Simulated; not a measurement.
# Calculations on CH6OSi and related structures

### Relaxation

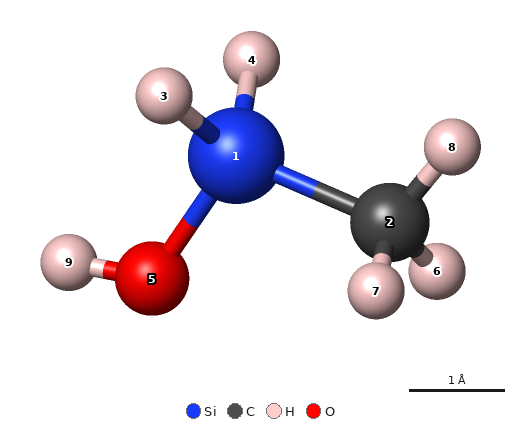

CH$_{6}$OSi, before the relaxation. The picture is a ball-and-stick view, seen at a tilt.



Theory: RKS PBE0-D4/def2-TZVP.

Input
```yaml
crystal:
  periodic: [false, false, false]
  atoms:
    - {symbol: Si, position_ang: [-0.557452, 0.441191, -0.721544]}
    - {symbol: C, position_ang: [0.020565, -1.301720, -0.506217]}
    - {symbol: H, position_ang: [-0.249242, 0.981756, -2.072977]}
    - {symbol: H, position_ang: [-2.020017, 0.583502, -0.488383]}
    - {symbol: O, position_ang: [0.270398, 1.342949, 0.420249]}
    - {symbol: H, position_ang: [-0.158183, -1.641765, 0.516251]}
    - {symbol: H, position_ang: [1.090746, -1.383083, -0.708167]}
    - {symbol: H, position_ang: [-0.510680, -1.966308, -1.192020]}
    - {symbol: H, position_ang: [0.092317, 2.283158, 0.475025]}
basis:
  gaussian: {orbitals: def2-TZVP}
hamiltonian: {xc: pbe0, dispersion: d4}
relax: {f_tol: 0.005, max_steps: 200}
```

Command:
```bash
dft run in.yaml --threads 4 --pin off --events-out ev --progress --plain --max-ram 9574MiB
```

**What does the optimiser find from here?**

Over 5 geometry steps the energy falls by 0.33 kcal/mol. The largest force component goes from 0.65 to 0.0029 eV/Å. The atom that moves furthest after the best rigid fit is H6 (0.042 Å). By element the largest moves are H 0.042 Å, Si 0.031 Å, O 0.012 Å, C 0.004 Å. Some distances before and after: Si1–O5 1.674 → 1.652 Å, Si1–C2 1.849 → 1.855 Å, Si1–H3 1.488 → 1.492 Å. Cost: 6.5 s on 4 threads of Arm Neoverse V2, with other jobs on the host.

The structure at the end:

```xyz
9

Si   -0.5462    0.4575   -0.6971
C     0.0209   -1.2982   -0.5052
H    -0.2712    0.9572   -2.0758
H    -2.0174    0.5682   -0.4746
O     0.2785    1.3524    0.4198
H    -0.1903   -1.6654    0.5016
H     1.0957   -1.3794   -0.6818
H    -0.4933   -1.9455   -1.2205
H     0.1017    2.2927    0.4557
```

### Relaxation

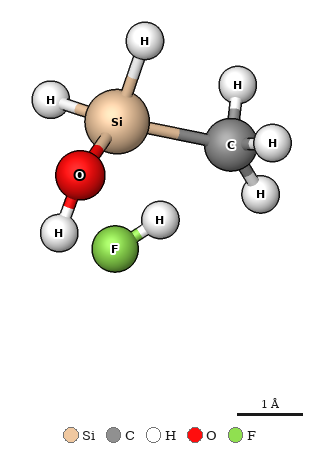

CH7FOSi (started from a transition state, displaced along its imaginary mode), before the relaxation. The picture is a ball-and-stick view, seen at a tilt.

Level of theory: RKS PBE0-D4/def2-TZVP.

Input
```yaml
crystal:
  periodic: [false, false, false]
  atoms:
    - {symbol: Si, position_ang: [-0.471415, 0.604086, -0.398005]}
    - {symbol: C, position_ang: [0.246173, -1.202334, -0.192260]}
    - {symbol: H, position_ang: [-0.615402, 0.484641, -1.850550]}
    - {symbol: H, position_ang: [-1.837677, 0.747411, 0.191669]}
    - {symbol: O, position_ang: [0.482520, 1.945744, -0.296140]}
    - {symbol: H, position_ang: [0.222310, -0.325366, 1.155205]}
    - {symbol: F, position_ang: [0.122680, 0.296453, 1.696640]}
    - {symbol: H, position_ang: [0.575641, -1.857154, 0.637278]}
    - {symbol: H, position_ang: [1.094643, -1.185135, -0.876891]}
    - {symbol: H, position_ang: [-0.583017, -1.748011, -0.640164]}
    - {symbol: H, position_ang: [0.763645, 2.239765, 0.573218]}
basis:
  gaussian: {orbitals: def2-TZVP}
hamiltonian: {xc: pbe0, dispersion: d4}
relax: {f_tol: 0.005, max_steps: 200}
```

Run as
```bash
dft run in.yaml --threads 4 --pin off --events-out ev --progress --plain --max-ram 9574MiB
```

Predict the outcome.

Answer. The largest move after the best rigid fit is that of F7, 1.42 Å. Largest moves by element: F 1.42 Å, H 1.36 Å, O 0.88 Å, C 0.39 Å, Si 0.38 Å. Some distances before and after: Si1–F7 2.199 → 3.672 Å, C2–H6 1.608 → 3.078 Å, Si1–H6 1.938 → 2.875 Å, H6–F7 0.831 → 0.942 Å. Among the angles between lasting bonds that change: Si1–C2–H8 137.3° → 110.6°, C2–Si1–H3 93.7° → 112.6°, C2–Si1–O5 122.2° → 105.9°. Among other motions, groups turn about Si1–O5 by about 115°. Over 51 accepted moves (56 points after the start) the energy falls by 43.4 kcal/mol. Largest force component: 7.9 eV/Å at the start, 0.0027 eV/Å at the end. The line search rejected the trial steps at points 13, 25, 28, 33, 40 of the run, counted from 0. Cost: 90 s on 4 threads of Arm Neoverse V2, on a shared host.

Final geometry:

```xyz
11

Si   -0.6063    0.4153   -0.6971
C    -0.0318   -1.3238   -0.4446
H    -0.3966    0.8887   -2.0919
H    -2.0452    0.5887   -0.3606
O     0.3158    1.3569    0.3350
H     1.0049    0.6567    1.6716
F     1.3446    0.1715    2.4047
H    -0.1355   -1.6139    0.6033
H     1.0189   -1.4294   -0.7231
H    -0.6209   -2.0117   -1.0561
H     0.1523    2.3011    0.3589
```

After the run, drawn alike:

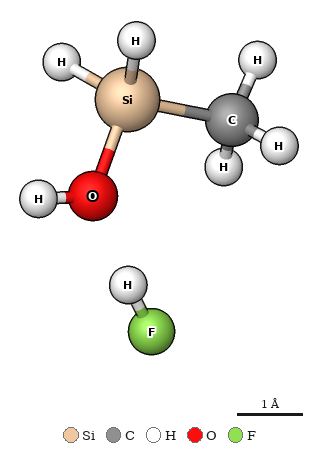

### Reaction

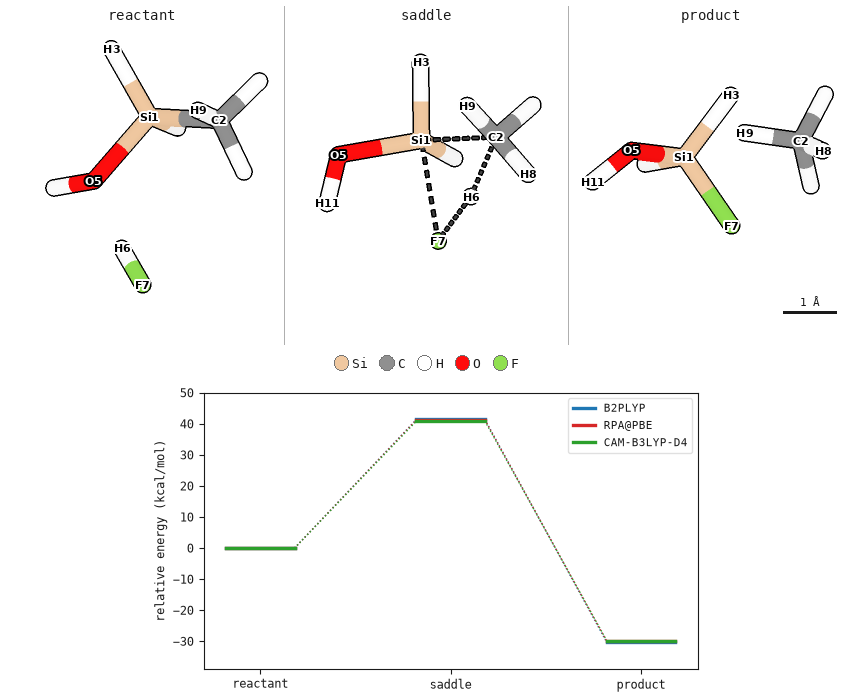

A reaction step of CH$_{7}$FOSi, with its energy diagram. The picture is a stick view, seen from a free direction. Dashed sticks mark bonds that form or break.

Stationary points at PBE0-D4/def2-TZVP, single-point energies with B2PLYP, RPA@PBE, CAM-B3LYP-D4 (def2-TZVPP where no basis is named). The energies are electronic, without zero-point or thermal terms, and both ends are the minima reached downhill from the saddle, with any fragments still in contact.

What happens, and what does it cost?

Answer. Counted by bonded pieces, the reactant holds CH₆OSi + HF and the product holds CH₄ + SiH₃OF. From the reactant over the saddle to the product, bonds form: F–Si (3.67 → 2.01 → 1.60 Å), C–H (3.08 → 1.31 → 1.09 Å). Bonds break: C–Si (1.85 → 2.10 → 3.81 Å), F–H (0.94 → 1.22 → 2.88 Å). The saddle has one imaginary mode, 924i cm⁻¹. With B2PLYP the barrier is 41.4 kcal/mol from the reactant and 71.7 kcal/mol from the product, and the product lies 30.3 kcal/mol below the reactant.

```
       level  barrier from the reactant (kcal/mol)  barrier from the product (kcal/mol)  the product less the reactant (kcal/mol)
      B2PLYP                                  41.4                                 71.7                                     −30.3
     RPA@PBE                                  41.3                                 71.3                                     −30.0
CAM-B3LYP-D4                                  40.9                                 70.7                                     −29.8
```
